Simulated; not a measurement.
# The band structure of MoSi₂P₄ bilayer

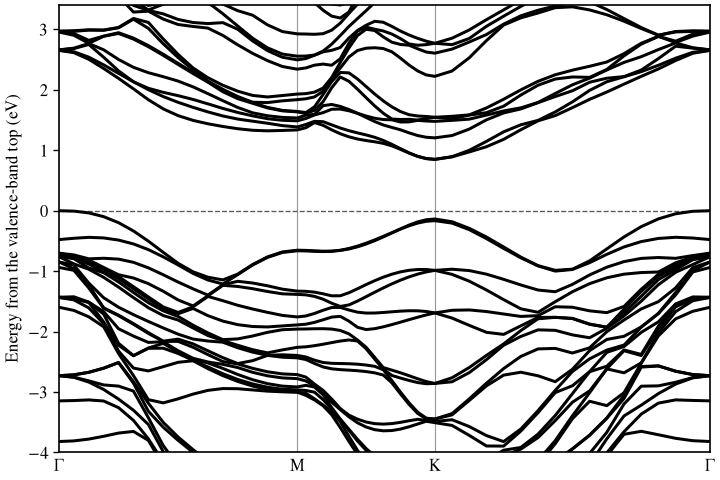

MoSi₂P₄ bilayer, a = 3.413 Å in the plane. The bands below were taken from a PBE calculation by the program (a plane-wave cutoff of 420 eV and 18 × 18 × 1 k-points). Zero is the top of the valence band.

On the lines shown, the highest filled state is at Γ, the lowest empty one at K. That makes an indirect gap of 0.85 eV. Vertical transitions start at 0.99 eV, at K. Gaps from PBE tend to fall short of measured ones, often by a third or more. The run leaves out spin–orbit coupling, which splits some of these bands by up to a few tenths of an eV.

The run (SCF, bands and DOS, PBE-D3(BJ), Si2MoP4, 14 atoms, k-mesh 18×18×1, cutoff 420 eV) took 70 s on 4 threads of Intel Xeon Platinum 8375C at 2.90GHz (Ice Lake), shared host.
